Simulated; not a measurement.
# V/AlN/V: the effect of an inserted layer, part 2 of 7

The clean V/AlN/V junction against two with a changed interface. Both electrodes are V bcc(001); the barrier is AlN rock salt(001) (non-polar). In the first transport cell, after relaxation, the nearest pair of electrode and barrier is V–N at 1.99 Å, along the normal, at the lower face and V–N at 1.99 Å, along the normal, at the upper one. Added layers are forced onto the same net, whatever their own spacing. All share a net of side 2.98 Å, which strains the lower electrode by +0.0 % and the barrier by +3.5 %, against typed lattice constants near PBE's. The first steps treat the bulk electrodes alone.

PBE DFT, plane waves, PAW files (the session's first sound run).

So far: The starting structure; The strained electrode.

**3. Relaxing the interfaces, 16 atoms**

System of this step: V/AlN/V. The cell holds 16 atoms: 8 V, 4 N and 4 Al. Cell: a = 2.980 Å, b = 2.980 Å, c = 35.473 Å, α = 90.0°, β = 90.0°, γ = 90.0°. Vacuum lies along c.

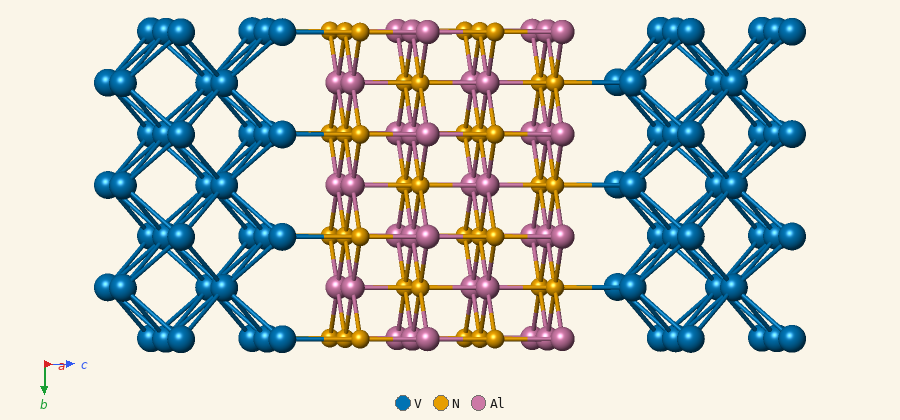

The cell of this step (vanadium blue, nitrogen orange, aluminium pink). 2×3×1 cells are drawn. Some periodic images of atoms are drawn too.

The starting distances are typed guesses, too rough for a quantity that is exponential in distance. A short slab in vacuum serves: only the barrier and the layers next to it are taken over, and later cells can add or drop layers in the barrier's middle. The dipole correction removes the field that unlike faces would set up across the vacuum.

The input, input.yaml:

```yaml
crystal:
  lattice:
    - [2.98, 0.0, 0.0]
    - [0.0, 2.98, 0.0]
    - [0.0, 0.0, 35.4734257633]
  atoms:
    - { symbol: V, position: [0.5, 0.5, 0.2255209309] }
    - { symbol: V, position: [0.0, 0.0, 0.2675242043] }
    - { symbol: V, position: [0.5, 0.5, 0.3095274776] }
    - { symbol: V, position: [0.0, 0.0, 0.351530751] }
    - { symbol: "N", position: [0.0, 0.0, 0.4160861175] }
    - { symbol: Al, position: [0.5, 0.5, 0.4160861175] }
    - { symbol: "N", position: [0.5, 0.5, 0.4720287058] }
    - { symbol: Al, position: [0.0, 0.0, 0.4720287058] }
    - { symbol: "N", position: [0.0, 0.0, 0.5279712942] }
    - { symbol: Al, position: [0.5, 0.5, 0.5279712942] }
    - { symbol: "N", position: [0.5, 0.5, 0.5839138825] }
    - { symbol: Al, position: [0.0, 0.0, 0.5839138825] }
    - { symbol: V, position: [0.5, 0.5, 0.648469249] }
    - { symbol: V, position: [0.0, 0.0, 0.6904725224] }
    - { symbol: V, position: [0.5, 0.5, 0.7324757957] }
    - { symbol: V, position: [0.0, 0.0, 0.7744790691] }
kpoints:
  mp_grid: { grid: [8, 8, 1] }
scf:
  occupations: { method: fermi_dirac, width: 0.1 }
  max_iter: 150
hamiltonian:
  xc: pbe
efield:
  axis: 3
  dipole_correction: true
relax:
  f_tol: 0.04
  max_steps: 60
output:
  forces: true
```

On the command line:

```
$ dft run input.yaml --threads 4 --pin off --max-ram 10240MiB --backend cpu --events-out ev --progress --plain --runs-dir out
```

Numbers of over 12 decimals in the logs are rounded to 6 here.

The program printed:

```text
[...]
Crystal: 16 atoms, lattice volume = 315.018 Å³
Basis set: ecut = 420 eV, 5955 PW (Γ), exchange–correlation on 40×40×480 points (8 copies of the dense FFT grid, shifted against one another)
Bands: 84, of which v1, the nominal top of the filled ones, is band 68 counted from 1 (67 counted from 0)
Symmetry: 8 space group operations
k-points: 15 of 64
[...]
SCF iter   1: F=—  HF=-26990.227733 eV  |F-HF|=—  |Δ(HF+E_count)|=         —  Δρ=2.06e-2  dr2=1.36e1  ethr=1.77e-3  p=0.000 e·Å  D=9.28e-14 V/Å  ΔV_dip=-0.00 eV  dr2_dipole=2.73e-8  V_vac-E_F(+/−)=3.80/3.80 eV  ⟨swp⟩=8.8  Hψ=5771  notcnv=0
efield: sawtooth ramp at fractional position 0.9500 (placed from the atoms, in the widest stretch of the axis that holds none; the zero of the levels goes with the place), width 0.1000; the density the first Hamiltonian is built on has a dipole p = 0.000 e·Å; the dipole correction subtracts the counter field D = 9.28e-14 V/Å, which shifts the + side's vacuum level by -0.00 eV against the − side's; the planar-averaged density in the ramp window peaks in size at 1.2e-4 e/Å³
[...]
SCF iter   2: F=—  HF=-26990.109355 eV  |F-HF|=—  |Δ(HF+E_count)|=   1.18e-1  Δρ=7.72e-3  dr2=1.10e0  ethr=1.77e-3  p=0.000 e·Å  D=1.94e-5 V/Å  ΔV_dip=-0.00 eV  dr2_dipole=4.05e-7  V_vac-E_F(+/−)=3.83/3.83 eV  ⟨swp⟩=2.3  Hψ=1615  notcnv=0
[...]
SCF iter   6: F=-26990.078971 eV  HF=-26990.078984 eV  |F-HF|=1.26e-5  |Δ(HF+E_count)|=   6.72e-6  Δρ=7.40e-5  dr2=3.89e-5  ethr=2.94e-8  p=0.000 e·Å  D=3.10e-6 V/Å  ΔV_dip=-0.00 eV  dr2_dipole=4.90e-8  V_vac-E_F(+/−)=3.88/3.88 eV  ⟨swp⟩=4.1  Hψ=5033  notcnv=0
WARN: efield: at this solve's end the planar-averaged density reaches 1.59e-5 e/Å³ inside the ramp window [0.9218, 0.0782] (bound 1e-5 e/Å³), and -8.91e-6 e/Å³ on another of its planes; by the running means of the window's planes the mean density over a ramp is at most 1.17e-5 e/Å³, which is held to the bound (the quickstart, § The vacuum guard, A window that rings); the window's nearer edge stands 5.23 Å from this s [...]
SCF 1 converged in 6 iterations: F = -26990.078971 eV  dr2 = 3.89e-5
[...]
relax step   1: F+E_penalty+E_count = -26990.07897114 eV  Δ(F+E_penalty+E_count) = +0.000e0 eV  max|allowed force component| = 7.501e-1 eV/Å  Δτ_max = 0.0000 Å  (6 SCF iters, dr2 threshold 4.00e-5 eV, accepted)
[...]
SCF iter   1: F=—  HF=-26991.197954 eV  |F-HF|=—  |Δ(HF+E_count)|=         —  Δρ=4.66e-2  dr2=7.22e1  ethr=3.10e-3  p=0.000 e·Å  D=3.10e-6 V/Å  ΔV_dip=-0.00 eV  dr2_dipole=1.92e-7  V_vac-E_F(+/−)=3.97/3.97 eV  ⟨swp⟩=5.5  Hψ=3467  notcnv=0
efield: sawtooth ramp at fractional position 0.9500 (handed on by an earlier solve), width 0.1000; the density the first Hamiltonian is built on has a dipole p = 0.000 e·Å; the dipole correction subtracts the counter field D = 3.10e-6 V/Å, which shifts the + side's vacuum level by -0.00 eV against the − side's; the planar-averaged density in the ramp window peaks in size at 1.5e-5 e/Å³
[...]
SCF iter   2: F=—  HF=-26990.644086 eV  |F-HF|=—  |Δ(HF+E_count)|=   5.54e-1  Δρ=2.07e-2  dr2=3.54e0  ethr=3.10e-3  p=0.000 e·Å  D=9.55e-6 V/Å  ΔV_dip=-0.00 eV  dr2_dipole=1.10e-6  V_vac-E_F(+/−)=3.32/3.32 eV  ⟨swp⟩=2.6  Hψ=1718  notcnv=0
[...]
SCF iter   9: F=-26990.480059 eV  HF=-26990.480061 eV  |F-HF|=2.20e-6  |Δ(HF+E_count)|=   1.16e-7  Δρ=2.15e-5  dr2=3.04e-6  ethr=2.59e-8  p=-0.000 e·Å  D=-1.62e-7 V/Å  ΔV_dip=0.00 eV  dr2_dipole=2.80e-11  V_vac-E_F(+/−)=3.85/3.85 eV  ⟨swp⟩=4.1  Hψ=3107  notcnv=0
SCF 2 converged in 9 iterations: F = -26990.480059 eV  dr2 = 3.04e-6
[...]
relax step   2: F+E_penalty+E_count = -26990.48005870 eV  Δ(F+E_penalty+E_count) = -4.011e-1 eV  max|allowed force component| = 4.911e-1 eV/Å  Δτ_max = 0.1904 Å  (9 SCF iters, dr2 threshold 3.52e-5 eV, accepted)
SCF iter   1: F=—  HF=-26991.680740 eV  |F-HF|=—  |Δ(HF+E_count)|=         —  Δρ=5.39e-2  dr2=9.29e1  ethr=3.10e-3  p=-0.000 e·Å  D=-1.62e-7 V/Å  ΔV_dip=0.00 eV  dr2_dipole=5.42e-8  V_vac-E_F(+/−)=3.95/3.95 eV  ⟨swp⟩=5.8  Hψ=3759  notcnv=0
[...]
SCF iter   9: F=-26990.712577 eV  HF=-26990.712578 eV  |F-HF|=9.14e-7  |Δ(HF+E_count)|=   6.59e-7  Δρ=2.40e-5  dr2=2.21e-6  ethr=1.11e-8  p=-0.000 e·Å  D=-3.63e-7 V/Å  ΔV_dip=0.00 eV  dr2_dipole=2.43e-10  V_vac-E_F(+/−)=3.82/3.82 eV  ⟨swp⟩=3.3  Hψ=4147  notcnv=0
SCF 3 converged in 9 iterations: F = -26990.712577 eV  dr2 = 2.21e-6
relax step   3: F+E_penalty+E_count = -26990.71257666 eV  Δ(F+E_penalty+E_count) = -2.325e-1 eV  max|allowed force component| = 6.791e-1 eV/Å  Δτ_max = 0.1949 Å  (9 SCF iters, dr2 threshold 1.51e-5 eV, accepted)
[...]
relax step   4: F+E_penalty+E_count = -26990.75724397 eV  Δ(F+E_penalty+E_count) = -4.467e-2 eV  max|allowed force component| = 5.192e-1 eV/Å  Δτ_max = 0.2000 Å  (8 SCF iters, dr2 threshold 1.00e-4 eV, accepted)
[...]
relax step   5: F+E_penalty+E_count = -26990.80794479 eV  Δ(F+E_penalty+E_count) = -5.070e-2 eV  max|allowed force component| = 3.717e-2 eV/Å  Δτ_max = 0.0668 Å  (6 SCF iters, dr2 threshold 1.00e-4 eV, accepted)
[...]
SCF iter   5: F=-26990.807993 eV  HF=-26990.807993 eV  |F-HF|=8.64e-9  |Δ(HF+E_count)|=   3.49e-9  Δρ=1.40e-6  dr2=1.24e-8  ethr=7.35e-11  p=-0.000 e·Å  D=-1.04e-7 V/Å  ΔV_dip=0.00 eV  dr2_dipole=9.55e-13  V_vac-E_F(+/−)=3.79/3.79 eV  ⟨swp⟩=4.8  Hψ=4197  notcnv=0
SCF 6 converged in 5 iterations: F = -26990.807993 eV  dr2 = 1.24e-8
relax step   6: F+E_penalty+E_count = -26990.80799253 eV  Δ(F+E_penalty+E_count) = -4.774e-5 eV  max|allowed force component| = 3.884e-2 eV/Å  Δτ_max = 0.0000 Å  (5 SCF iters, accepted)
SCF converged after 5 iterations
Free energy (F): -26990.807993 eV
[...]
Internal energy: -26990.360748 eV  (E = F + TS)
E sigma→0 (E₀):  -26990.584370 eV
Entropy (-TS):   -0.447245 eV (-27.953 meV/atom)
Fermi energy:    7.002796 eV
Dipole field:    D = -0.000001 V/Å  (p = -0.000002 e·Å, saw-weighted, corrected)
Work function:   Φ+ = 3.7927 eV   Φ− = 3.7926 eV
Levels:          The Fermi level and band energies are counted from a zero that moves with the ramp; work functions are not
[...]
--- Forces (eV/Å), atoms counted from 1 ---
  atom   1  V      0.00000000     0.00000000    -0.00512327
  atom   2  V     -0.00000000     0.00000000     0.02143469
  atom   3  V      0.00000000     0.00000000    -0.00677564
  atom   4  V     -0.00000000     0.00000000    -0.03164999
  atom   5  N     -0.00000000     0.00000000     0.03883710
  atom   6  Al    -0.00000000     0.00000000    -0.00671586
  atom   7  N      0.00000000     0.00000000     0.01087894
  atom   8  Al    -0.00000000     0.00000000    -0.01798058
  atom   9  N      0.00000000     0.00000000    -0.01088332
  atom  10  Al     0.00000000     0.00000000     0.01798607
  atom  11  N      0.00000000     0.00000000    -0.03884012
  atom  12  Al    -0.00000000     0.00000000     0.00671244
  atom  13  V      0.00000000     0.00000000     0.03164204
  atom  14  V      0.00000000     0.00000000     0.00682626
  atom  15  V     -0.00000000     0.00000000    -0.02141854
  atom  16  V     -0.00000000     0.00000000     0.00506991
  max |Σ_I F_I| component: 1.29e-7 eV/Å
--- Relaxed structure (6 steps of the walk, 6 accepted, 0 SCFs on fresh bases) ---
  F+E_penalty+E_count = -26990.80799253 eV   max|allowed force component| = 3.884e-2 eV/Å
  atoms:
    - { symbol: V, position: [0.5, 0.5, 0.241342] }
    - { symbol: V, position: [0, 0.0, 0.279380] }
    - { symbol: V, position: [0.5, 0.5, 0.323241] }
    - { symbol: V, position: [0, 0.0, 0.360933] }
    - { symbol: N, position: [0, 0.0, 0.417102] }
    - { symbol: Al, position: [0.5, 0.5, 0.414758] }
    - { symbol: N, position: [0.5, 0.5, 0.471697] }
    - { symbol: Al, position: [0, 0.0, 0.472325] }
    - { symbol: N, position: [0, 0.0, 0.528303] }
    - { symbol: Al, position: [0.5, 0.5, 0.527675] }
    - { symbol: N, position: [0.5, 0.5, 0.582898] }
    - { symbol: Al, position: [0, 0.0, 0.585242] }
    - { symbol: V, position: [0.5, 0.5, 0.639067] }
    - { symbol: V, position: [0, 0.0, 0.676758] }
    - { symbol: V, position: [0.5, 0.5, 0.720620] }
    - { symbol: V, position: [0, 0.0, 0.758659] }
```

Elapsed: 51 s, on 4 threads of AMD EPYC 7R13 (Zen 3), shared host; peak memory 1 GiB; 3.2 min of CPU time.

The steps of the relaxation:

```tsv
step	energy less that of the first step (eV)	largest force component (eV/Å)
1	0.0000	0.7501
2	-0.4011	0.4911
3	-0.6336	0.6791
4	-0.6783	0.5192
5	-0.7290	0.0372
6	-0.7290	0.0388
```

Forces are held to the 8 operations that the run works with; a distortion that breaks them can't arise in this run.

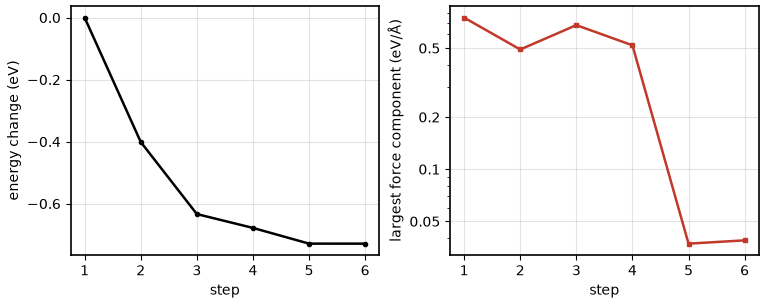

Energy and largest force along the relaxation.

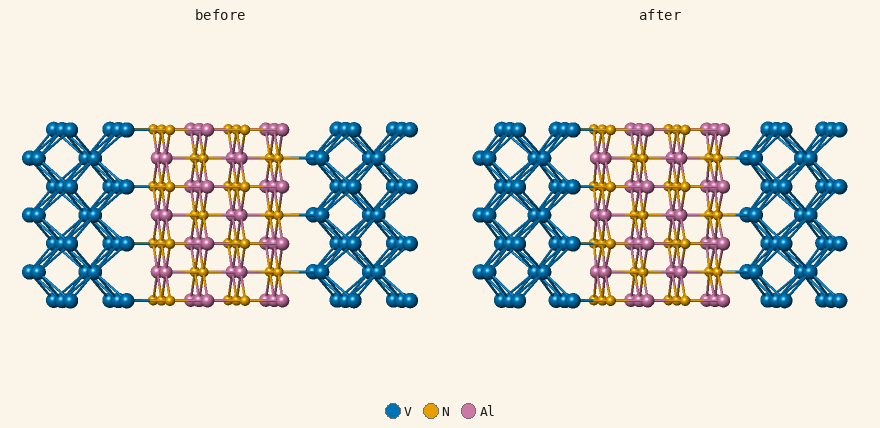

Before and after, at one scale.

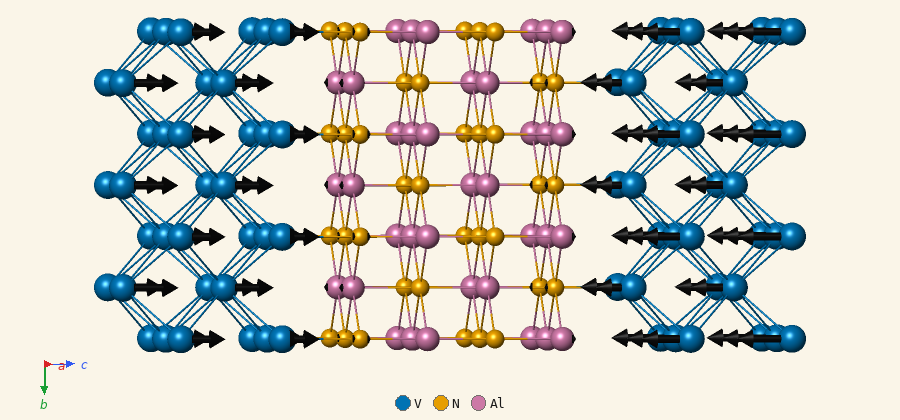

Displacements in the relaxation, exaggerated; the longest in the cell stands for 0.56 Å. 2×3×1 cells are drawn. Some periodic images of atoms are drawn too.

The atoms that moved most (Å):

```tsv
atom	dx	dy	dz	length
V1	0.000	0.000	0.561	0.561
V16	0.000	0.000	-0.561	0.561
V14	0.000	0.000	-0.486	0.486
V3	0.000	0.000	0.486	0.486
V15	0.000	0.000	-0.421	0.421
V2	0.000	0.000	0.421	0.421
V13	0.000	0.000	-0.334	0.334
V4	0.000	0.000	0.334	0.334
```

Numbers from this step:

```yaml
free_energy: -26990.8080 eV
fermi_energy: 7.003 eV
```

The largest force component on a free atom ends at 0.039 eV/Å. At one or more of this run's solves the program warned of density in the dipole ramp over its bound, where dipole, forces and levels can be off.

(Part 2 of 7 ends here.)

[Logs are printed without paths, hosts, clocks, repeated set-up lines and the standing remarks that a program may print on its own settings, such as how far it seeks lower states.]

[Hosts, paths, dates, database ids (printed as entryN), source tags and the programs' standing remarks are cut or masked in the printed files.]
